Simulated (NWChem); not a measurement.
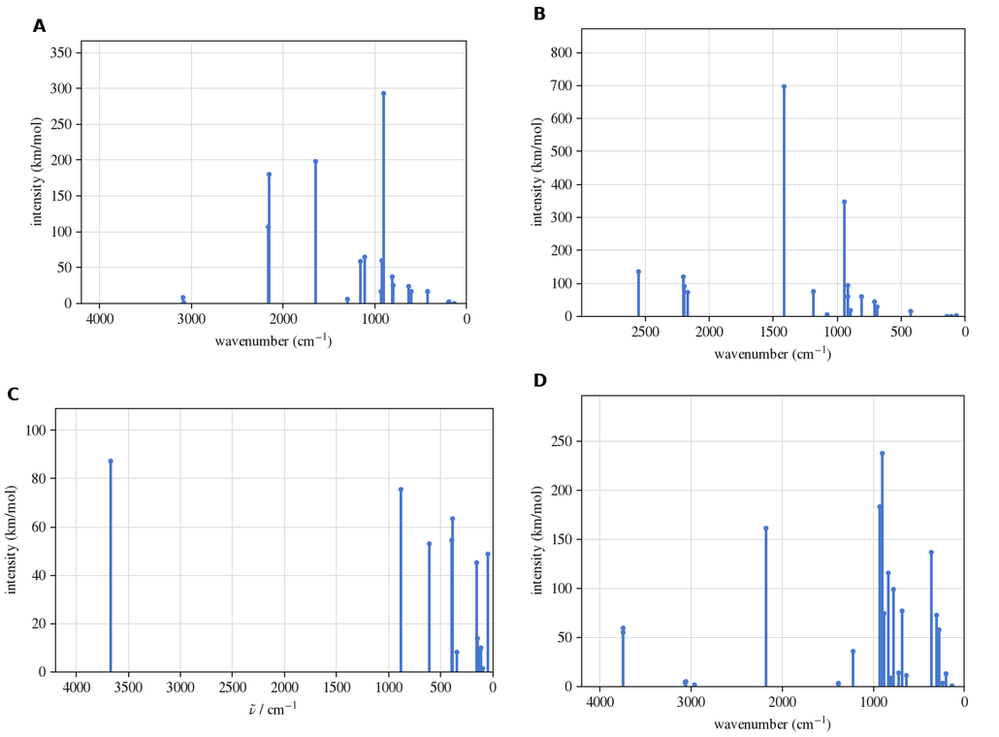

Unscaled harmonic wavenumbers and double-harmonic intensities, BP86/def2-SVP (dispersion D3(BJ)) with NWChem 7.3.0, at a geometry relaxed at this level, isolated molecule. Modes within 2 cm⁻¹ of each other count as one line, with their intensities summed.

> Pair each panel with its molecule.
1. C₂H₅FSi, SMILES F/C=C/[SiH3]
2. BSiH₄OF, SMILES FBO[SiH3]
3. SnHOCl₃, SMILES [OH][Sn]([Cl])([Cl])[Cl], singlet
4. CH₆O₂Si, SMILES C[SiH](O)O

A: 1 (most intense lines at 901.1, 1645.7 and 2156.8 cm⁻¹)
B: 2 (most intense lines at 1415.0, 944.7 and 2553.1 cm⁻¹)
C: 3 (most intense lines at 3670.8, 881.8 and 381.8 cm⁻¹)
D: 4 (most intense lines at 906.8, 930.2 and 2180.1 cm⁻¹)

Limits of at least one run: core potentials past krypton; double-zeta basis; one conformer of a flexible molecule.

Cost: 4 timed runs behind this (inputs of 6 to 10 atoms) took 2.6 to 13 min of wall time each, on one thread of various AMD EPYC and Intel Xeon processors. Launch command of the longest: `nwchem test.nw > test.out`. The hosts were shared with other jobs.
